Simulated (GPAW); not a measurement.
# In chain with one Ge atom in line: one junction, four ways to compute it

The conductance of an In chain with one Ge atom in line at zero bias, for electrons of each energy, on one geometry (GPAW), by PBE and DZP basis; PBE and SZP basis; PBE and SZ basis; revPBE and DZP basis. SZ, SZP and DZP are atomic-orbital bases of growing size. The atoms stand where they were built, without relaxation. Spin–orbit coupling is left out. Both spins are treated alike.

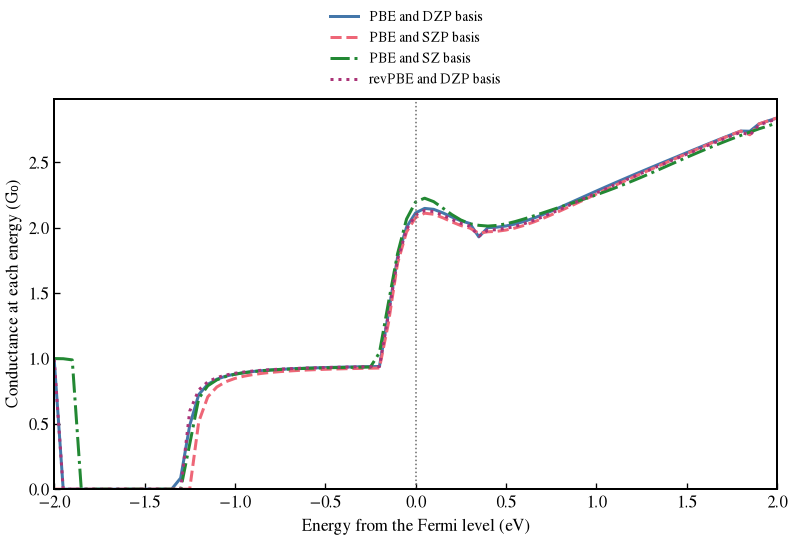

| run | conductance at the Fermi level (G₀ = 2e²/h) |
| --- | --- |
| PBE and DZP basis | 2.11 |
| PBE and SZP basis | 2.08 |
| PBE and SZ basis | 2.20 |
| revPBE and DZP basis | 2.10 |

At the Fermi level the conductances lie within 6 % of each other. The largest difference from the first one anywhere in the window is 1.00 G₀.

Wall times in the study that this comes from, which may hold more runs than are used here (GPAW, transmission, In10Ge, 11 atoms, k-mesh 1×1×3, transverse mesh 1×1), all on 1 thread of Arm Neoverse N1, shared host:

| level | basis | wall time |
| --- | --- | --- |
| PBE, LCAO | dzp | 82 s |
| PBE, LCAO | szp(dzp) | 65 s |
| PBE, LCAO | sz(dzp) | 42 s |
| revPBE, LCAO | dzp | 76 s |
